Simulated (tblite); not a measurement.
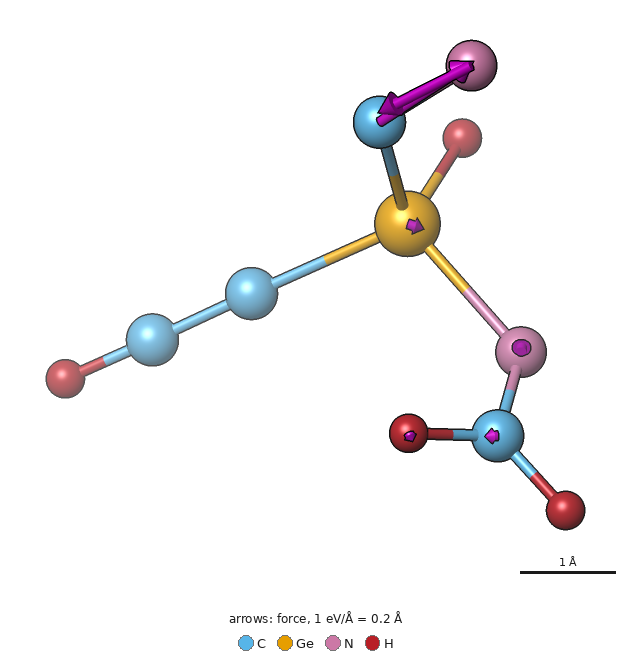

Starting geometry of C4H4GeN2 (charge −1, multiplicity 2) with the computed forces as purple arrows. The picture is a ball-and-stick view, seen at a tilt.

The calculation used GFN2-xTB geometry optimisation, gas phase in tblite 0.8.0. 

What follows when this structure is relaxed?

Answer. It isn't relaxed: the largest force vector, on a C atom, is 6.71 eV/Å. The final displacements have little in common with the starting forces (cosine between the two patterns 0.23). The largest move after the best rigid fit is that of an N atom, 1.13 Å. By element the largest moves are N 1.13 Å, H 0.91 Å, C 0.65 Å, Ge 0.26 Å. Near-neighbour distances that change, for instance: C–N 1.275 → 1.165 Å, C–Ge 1.915 → 1.991 Å, C–Ge 1.894 → 1.947 Å, Ge–H 1.553 → 1.539 Å. Among the angles between lasting bonds that change: Ge–C–N 120.9° → 153.4°, C–Ge–N 110.2° → 137.9°, Ge–N–C 121.3° → 132.6°. Among other motions, groups turn about C–Ge by about 55°, C–N by about 30°. Over 86 geometry steps the energy falls by 22.9 kcal/mol.

Timing: the GFN2-xTB geometry optimisation behind this (11 atoms in its input) needed 0.58 s of wall time on one thread of Arm Neoverse V1, with a peak memory of 0.17 GiB. The host was shared with other jobs.
